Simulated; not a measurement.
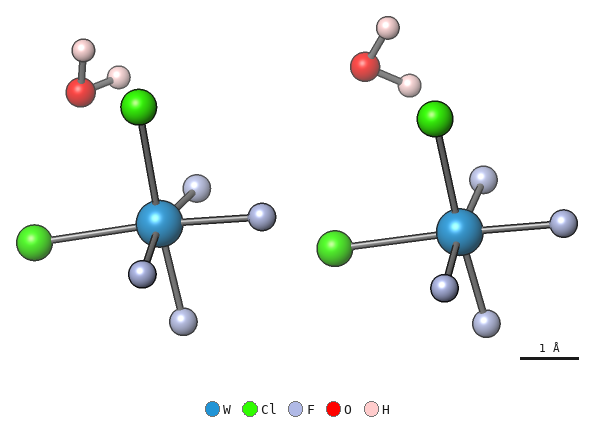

Two geometries of WH2OCl2F4, drawn at one scale. One is the start of a relaxation, the other its converged end. Style: ball-and-stick. Shown from a free direction.

These are results of an electronic-structure code, RKS PBE/def2-SVP, not measurements. (no spin polarisation; force threshold 0.03 eV/Å; at most 50 steps)

Which one is relaxed?

Answer. The right one is the relaxed one. The run was meant to prepare an end point of a later path (reaction) calculation, from a guessed geometry; whether the relaxed structure still is that end point isn't judged here. After 11 geometry steps the energy has fallen by 4.83 kcal/mol. The largest force component goes from 0.73 to 0.012 eV/Å. The largest move after the best rigid fit is that of the O atom, 0.57 Å. Largest moves by element: O 0.57 Å, H 0.55 Å, F 0.32 Å, W 0.23 Å, Cl 0.23 Å. Near-neighbour distances that change, for instance: O–W 3.150 → 3.937 Å, Cl–W 2.369 → 2.298 Å, H–O 0.990 → 0.975 Å, F–W 1.868 → 1.875 Å. Bond angles that change, for instance: Cl–W–F 101.6° → 91.5°, F–W–F 166.5° → 175.1°, F–W–Cl 99.3° → 92.3°. The run took 40 s on 4 threads of Arm Neoverse V1, on a shared host, peak memory 0.23 GiB.

Limits of the set-up: the start holds two separate molecules, 2.5 Å apart at their closest, whose relative position is a soft coordinate and is computed without a dispersion correction.
